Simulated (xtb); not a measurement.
# CH6GeN2 (SMILES [H]/N=[CH]/[GeH2][NH2]), step by step

Aim: an optimisation with harmonic vibrations (singlet CH6GeN2, GFN2-xTB), then an optimisation with harmonic vibrations (singlet BSiH3F2, GFN2-xTB), then an optimisation with harmonic vibrations (singlet CH9BF2GeN2Si, GFN2-xTB) of CH6GeN2 and its partners. 

Program for the calculation: xtb 6.7.1 later snapshot.

### 1 The system as given

CH6GeN2: 10 atoms, total charge 0, spin state singlet. SMILES: `[H]/N=[CH]/[GeH2][NH2]`. The shape comes from GFN2-xTB, which is rough for such elements, and wasn't checked as a minimum. This is one conformer, not always the lowest. The run starts from this shape.

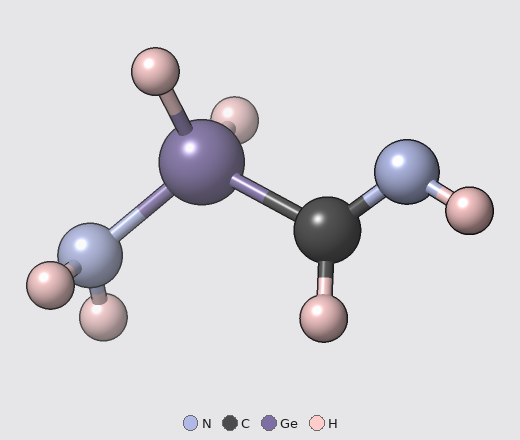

The structure, seen from a chosen angle (nitrogen light blue, carbon dark grey, germanium purple, hydrogen pink).

### 2 An optimisation with harmonic vibrations at GFN2-xTB (run 1)

Contents of struc.xyz:

```xyz
10
CH6GeN2
N     -0.98828000     2.09601000     0.25471000
C     -0.54934000     1.08488000    -0.34390000
Ge     0.19641000    -0.41741000     0.72140000
N      0.88029000    -1.75774000    -0.29160000
H     -1.36231000     2.84062000    -0.33808000
H     -0.55593000     0.98761000    -1.44473000
H     -0.86740000    -1.05054000     1.56064000
H      1.31757000     0.05443000     1.59025000
H      0.23315000    -2.28880000    -0.85735000
H      1.69584000    -1.54906000    -0.85134000
```

The run is started by

```
xtb struc.xyz --ohess tight > struc.out 2> xtb.err
```

The program printed:

```text
* xtb version 6.7.1
[...]
          :  # basis functions                  28          :
[...]
          :  # electrons                        24          :
[...]
          :  Hamiltonian                  GFN2-xTB          :
[...]
          :  net charge                          0          :
          :  unpaired electrons                  0          :
[...]
   *** convergence criteria satisfied after 13 iterations ***
[...]
   *** GEOMETRY OPTIMIZATION CONVERGED AFTER 47 ITERATIONS ***
[...]
   *** convergence criteria satisfied after 3 iterations ***
[...]
         ::                     SUMMARY                     ::
         :::::::::::::::::::::::::::::::::::::::::::::::::::::
         :: total energy             -12.908430692221 Eh    ::
         :: gradient norm              0.000139492800 Eh/a0 ::
         :: HOMO-LUMO gap              3.021302595760 eV    ::
         ::.................................................::
         :: SCC energy               -13.051158081563 Eh    ::
         :: -> isotropic ES            0.016122314413 Eh    ::
         :: -> anisotropic ES          0.002821978106 Eh    ::
         :: -> anisotropic XC          0.014049992635 Eh    ::
         :: -> dispersion             -0.004961091753 Eh    ::
         :: repulsion energy           0.142727389342 Eh    ::
         :: add. restraining           0.000000000000 Eh    ::
         :: total charge              -0.000000000000 e     ::
         :::::::::::::::::::::::::::::::::::::::::::::::::::::
[...]
        12        2.0000           -0.3686776             -10.0322 (HOMO)
        13                         -0.2576469              -7.0109 (LUMO)
[...]
     #   Z          covCN         q      C6AA      α(0)
     1   7          1.807    -0.278    28.058     7.847
     2   6          2.718     0.042    27.037     8.512
     3  32          3.633     0.155   169.021    23.360
     4   7          2.553    -0.364    29.420     8.055
     5   1          0.860     0.137     1.493     1.914
     6   1          0.923     0.001     3.036     2.725
     7   1          0.937    -0.021     3.446     2.902
     8   1          0.940     0.001     3.036     2.724
     9   1          0.861     0.161     1.326     1.804
    10   1          0.861     0.165     1.300     1.786
[...]
          | TOTAL ENERGY              -12.908430692221 Eh   |
          | TOTAL ENTHALPY            -12.832339070448 Eh   |
          | TOTAL FREE ENERGY         -12.870840236911 Eh   |
          | GRADIENT NORM               0.000139497468 Eh/α |
[...]
```

Standard error:

```text
normal termination of xtb
```

It also wrote vibspectrum:

```text
$vibrational spectrum
#  mode     symmetry     wave number   IR intensity    selection rules
#                         cm**(-1)      (km*mol⁻¹)        IR
     1                      -0.00         0.00000          -
     2                      -0.00         0.00000          -
     3                      -0.00         0.00000          -
     4                      -0.00         0.00000          -
     5                      -0.00         0.00000          -
     6                       0.00         0.00000          -
     7        a             34.54        11.05821         YES
     8        a            156.65         2.41134         YES
     9        a            178.35        24.23104         YES
    10        a            242.82        24.14667         YES
    11        a            433.06        45.89481         YES
    12        a            534.35        27.07541         YES
    13        a            542.23       143.36022         YES
    14        a            587.22       146.65244         YES
    15        a            637.77        30.00403         YES
    16        a            665.09       161.89848         YES
    17        a            721.63       326.53082         YES
    18        a            786.17       114.40416         YES
    19        a            823.07        85.29464         YES
    20        a           1041.76        21.13053         YES
    21        a           1158.65        26.12486         YES
    22        a           1345.05        59.52762         YES
    23        a           1495.09        28.80805         YES
    24        a           1693.25        48.96248         YES
    25        a           1960.11       333.95313         YES
    26        a           2068.88       423.14226         YES
    27        a           2776.73       155.48175         YES
    28        a           3250.51        70.11048         YES
    29        a           3408.55         2.95159         YES
    30        a           3433.28         2.09050         YES
$end
```

It also wrote xtbopt.xyz:

```text
10
 energy: -12.908430692221 gnorm: 0.000139492800 xtb: 6.7.1
N           -0.18710701321284        2.05705048602285       -0.25739401972514
C           -0.83364200575458        0.98415669677894       -0.17748806413154
Ge           0.04136117030038       -0.51660278020349        0.78212506193637
N            1.04908268695310       -1.56074499063984       -0.31145047469831
H           -0.62800310708500        2.81401800556040       -0.78469549553041
H           -1.81713240638358        0.83240087947930       -0.64782814721499
H           -0.97902285262170       -1.45063269262916        1.37215441617768
H            0.98690297914900        0.01517929789727        1.80579047011473
H            0.55215836023474       -2.09194715836973       -1.01411928706515
H            1.81540218842047       -1.08287774389652       -0.76709445986328
```

Run time: 0.27 s. Hardware: 1 thread of Arm Neoverse V2, shared host.

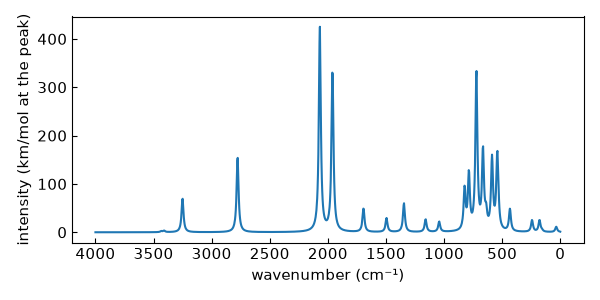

Harmonic infrared spectrum, unscaled, lines broadened by 10 cm⁻¹.

### 3 BSiH3F2: an optimisation with harmonic vibrations at GFN2-xTB (run 2)

Contents of .CHRG:

```
0
```

Contents of .UHF:

```
0
```

Contents of geom.xyz:

```xyz
7
start
B     -0.758820     0.963460    -0.081540
Si     0.513460    -0.508750     0.010630
F      0.707900    -1.089830     1.501410
F     -0.047490    -1.833380    -0.719770
H     -1.156000     1.355190    -1.108740
H     -1.141360     1.512900     0.876170
H      1.882320    -0.399590    -0.478160
```

The run is started by

```
xtb geom.xyz --gfn2 --ohess tight | tee xtb.out
```

The program printed:

```text
* xtb version 6.7.1
[...]
          :  # basis functions                  25          :
[...]
          :  # electrons                        24          :
[...]
          :  Hamiltonian                  GFN2-xTB          :
[...]
          :  net charge                          0          :
          :  unpaired electrons                  0          :
[...]
   *** convergence criteria satisfied after 13 iterations ***
[...]
   *** GEOMETRY OPTIMIZATION CONVERGED AFTER 1 ITERATIONS ***
[...]
   *** convergence criteria satisfied after 3 iterations ***
[...]
         ::                     SUMMARY                     ::
         :::::::::::::::::::::::::::::::::::::::::::::::::::::
         :: total energy             -14.061492773872 Eh    ::
         :: gradient norm              0.000608559038 Eh/a0 ::
         :: HOMO-LUMO gap              2.578744593075 eV    ::
         ::.................................................::
         :: SCC energy               -14.126551301715 Eh    ::
         :: -> isotropic ES            0.051465403202 Eh    ::
         :: -> anisotropic ES          0.000636887852 Eh    ::
         :: -> anisotropic XC         -0.003204309746 Eh    ::
         :: -> dispersion             -0.002900946356 Eh    ::
         :: repulsion energy           0.065058527843 Eh    ::
         :: add. restraining           0.000000000000 Eh    ::
         :: total charge               0.000000000000 e     ::
         :::::::::::::::::::::::::::::::::::::::::::::::::::::
[...]
        12        2.0000           -0.4118897             -11.2081 (HOMO)
        13                         -0.3171226              -8.6293 (LUMO)
[...]
     #   Z          covCN         q      C6AA      α(0)
     1   5          2.820     0.183    18.513     7.188
     2  14          3.270     0.577   123.004    22.753
     3   9          0.705    -0.278    12.089     4.106
     4   9          0.705    -0.279    12.093     4.106
     5   1          0.939    -0.071     4.642     3.369
     6   1          0.939    -0.065     4.471     3.306
     7   1          0.920    -0.066     4.516     3.324
[...]
molecular dipole:
                 x           y           z       tot (Debye)
 q only:        0.010       1.000      -0.326
   full:       -0.153       1.198      -0.346       3.192
molecular quadrupole (traceless):
[...]
          | TOTAL ENERGY              -14.061492773872 Eh   |
          | TOTAL ENTHALPY            -14.021203721771 Eh   |
          | TOTAL FREE ENERGY         -14.057675487423 Eh   |
          | GRADIENT NORM               0.000608554252 Eh/α |
[...]
```

Standard error:

```text
normal termination of xtb
```

It also wrote xtbopt.xyz:

```text
7
 energy: -14.061492773872 gnorm: 0.000608559038 xtb: 6.7.1
B           -0.75881523995512        0.96346383084490       -0.08153903277281
Si           0.51345737328996       -0.50875266990987        0.01062909562266
F            0.70789953457939       -1.08983108611178        1.50140943106359
F           -0.04750211202097       -1.83338100753750       -0.71976663437140
H           -1.15599677446996        1.35519411768511       -1.10873833004308
H           -1.14134902004247        1.51290750531306        0.87617134358269
H            1.88231623861918       -0.39960069033628       -0.47816587311656
```

It took 0.086 s on 1 thread of Arm Neoverse V2, shared host.

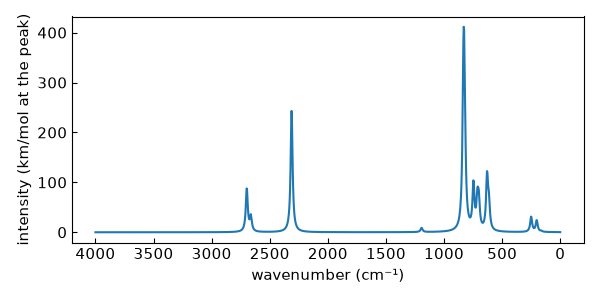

Harmonic infrared spectrum, unscaled, lines broadened by 10 cm⁻¹.

### 4 CH9BF2GeN2Si: an optimisation with harmonic vibrations at GFN2-xTB (run 3)

Contents of geom.xyz:

```xyz
17

N     -0.98828     2.09601     0.25471
C     -0.54934     1.08488    -0.34390
Ge     0.19641    -0.41741     0.72140
N      0.88029    -1.75774    -0.29160
H     -1.36231     2.84062    -0.33808
H     -0.55593     0.98761    -1.44473
H     -0.86740    -1.05054     1.56064
H      1.31757     0.05443     1.59025
H      0.23315    -2.28880    -0.85735
H      1.69584    -1.54906    -0.85134
B      0.55123     5.62655    -1.14352
Si     1.49955     6.10990    -2.77498
F      2.75665     7.08475    -2.51566
F      2.27086     4.84691    -3.41744
H     -0.25033     4.77577    -1.14025
H      0.73324     6.18370    -0.13264
H      0.83823     6.72719    -3.91788
```

The run is started by

```
xtb geom.xyz --ohess tight -u 0 > geom.out 2> xtb.err
```

The program printed:

```text
* xtb version 6.7.1
[...]
          :  # basis functions                  53          :
[...]
          :  # electrons                        48          :
[...]
          :  Hamiltonian                  GFN2-xTB          :
[...]
          :  net charge                          0          :
          :  unpaired electrons                  0          :
[...]
   *** convergence criteria satisfied after 13 iterations ***
[...]
   *** GEOMETRY OPTIMIZATION CONVERGED AFTER 89 ITERATIONS ***
[...]
   *** convergence criteria satisfied after 3 iterations ***
[...]
         ::                     SUMMARY                     ::
         :::::::::::::::::::::::::::::::::::::::::::::::::::::
         :: total energy             -27.044360182901 Eh    ::
         :: gradient norm              0.000458747768 Eh/a0 ::
         :: HOMO-LUMO gap              2.100729142271 eV    ::
         ::.................................................::
         :: SCC energy               -27.246692372465 Eh    ::
         :: -> isotropic ES            0.074233870353 Eh    ::
         :: -> anisotropic ES          0.001212541984 Eh    ::
         :: -> anisotropic XC          0.008766638712 Eh    ::
         :: -> dispersion             -0.014366679142 Eh    ::
         :: repulsion energy           0.202332189564 Eh    ::
         :: add. restraining           0.000000000000 Eh    ::
         :: total charge              -0.000000000000 e     ::
         :::::::::::::::::::::::::::::::::::::::::::::::::::::
[...]
        24        2.0000           -0.3668155              -9.9816 (HOMO)
        25                         -0.2896154              -7.8808 (LUMO)
[...]
molecular dipole:
                 x           y           z       tot (Debye)
 q only:       -1.050      -0.142       0.327
   full:       -1.755       0.130      -0.008       4.472
molecular quadrupole (traceless):
[...]
          | TOTAL ENERGY              -27.044360182912 Eh   |
          | TOTAL ENTHALPY            -26.923310686728 Eh   |
          | TOTAL FREE ENERGY         -26.974753045923 Eh   |
          | GRADIENT NORM               0.000458708176 Eh/α |
[...]
```

Standard error:

```text
normal termination of xtb
```

It also wrote xtbopt.xyz:

```text
17
 energy: -27.044360182901 gnorm: 0.000458747768 xtb: 6.7.1
N           -0.98230970635355        3.13283384409656       -0.67276367153641
C           -1.05332282491298        1.88235278397733       -0.41660594608640
Ge           0.44890014200625        0.77872560846817        0.27659413872255
N            1.94532455839004        0.67223996404754       -0.71394453960452
H           -1.80924540115316        3.57601480853056       -1.06534231055040
H           -1.98109842789488        1.36380732425638       -0.64774849895402
H           -0.12615680652302       -0.60851454633003        0.32476616409682
H            0.84152314570917        1.24906098977257        1.64021228014444
H            1.82134765178656        0.35666612966584       -1.66756897285983
H            2.52027715695154        1.50432963618956       -0.74706483003957
B            0.22453526353170        4.04733707560220       -0.54689510666578
Si           1.16813985582284        3.86713236916310       -2.27609936594707
F            2.75679153849353        3.57706764271416       -2.13393040510923
F            0.75312712625133        2.42877242291119       -2.93548658345130
H           -0.17585285131121        5.15339513592524       -0.34817687539311
H            0.92755292755609        3.64089357865510        0.33452109748897
H            1.12006067636227        4.73258499869760       -3.44693807134371
```

Wall time 1.5 s (1 thread of Arm Neoverse V2, shared host).

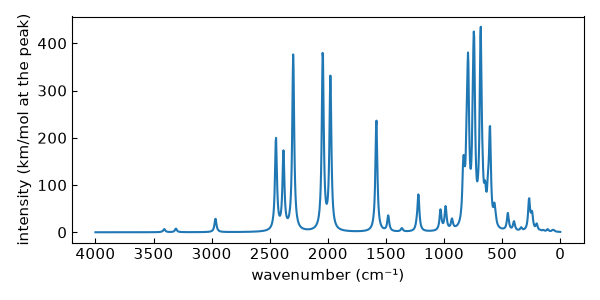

Harmonic infrared spectrum, unscaled, lines broadened by 10 cm⁻¹.

### 5 What came out

| quantity | value |
| --- | --- |
| run 1, GFN2-xTB: total energy at the end | -12.90843 Eh |
| run 1, GFN2-xTB: dipole moment | 2.52 D |
| run 1, GFN2-xTB: HOMO energy | -10.03 eV |
| run 1, GFN2-xTB: LUMO energy | -7.01 eV |
| run 1, GFN2-xTB: HOMO–LUMO gap | 3.02 eV |
| run 1, GFN2-xTB: dispersion energy | -13.03 kJ/mol |
| run 1, GFN2-xTB: mean polarisability (D4 model) | 61.6 bohr³ |
| run 1, GFN2-xTB: lowest harmonic wavenumber | 35 cm⁻¹ |
| run 1, GFN2-xTB: highest harmonic wavenumber | 3433 cm⁻¹ |
| run 1, GFN2-xTB: zero-point energy | 179.3 kJ/mol |
| BSiH3F2: total energy at the end | -14.06149 Eh |
| BSiH3F2: dipole moment | 3.19 D |
| BSiH3F2: HOMO energy | -11.21 eV |
| BSiH3F2: LUMO energy | -8.63 eV |
| BSiH3F2: HOMO–LUMO gap | 2.58 eV |
| BSiH3F2: dispersion energy | -7.62 kJ/mol |
| BSiH3F2: mean polarisability (D4 model) | 48.2 bohr³ |
| BSiH3F2: lowest harmonic wavenumber | 55 cm⁻¹ |
| BSiH3F2: highest harmonic wavenumber | 2698 cm⁻¹ |
| BSiH3F2: zero-point energy | 87.3 kJ/mol |
| CH9BF2GeN2Si: total energy at the end | -27.04436 Eh |
| CH9BF2GeN2Si: dipole moment | 4.47 D |
| CH9BF2GeN2Si: HOMO energy | -9.98 eV |
| CH9BF2GeN2Si: LUMO energy | -7.88 eV |
| CH9BF2GeN2Si: HOMO–LUMO gap | 2.10 eV |
| CH9BF2GeN2Si: dispersion energy | -37.72 kJ/mol |

**Reading.** All 24 modes (run 1, GFN2-xTB) are real, so the shape is a minimum at this level. All 15 modes (BSiH3F2) are real, so the shape is a minimum at this level. All 45 modes (CH9BF2GeN2Si) are real, so the shape is a minimum at this level. Mulliken charges (CH9BF2GeN2Si) run from -0.35 on N4 to +0.61 on Si12.
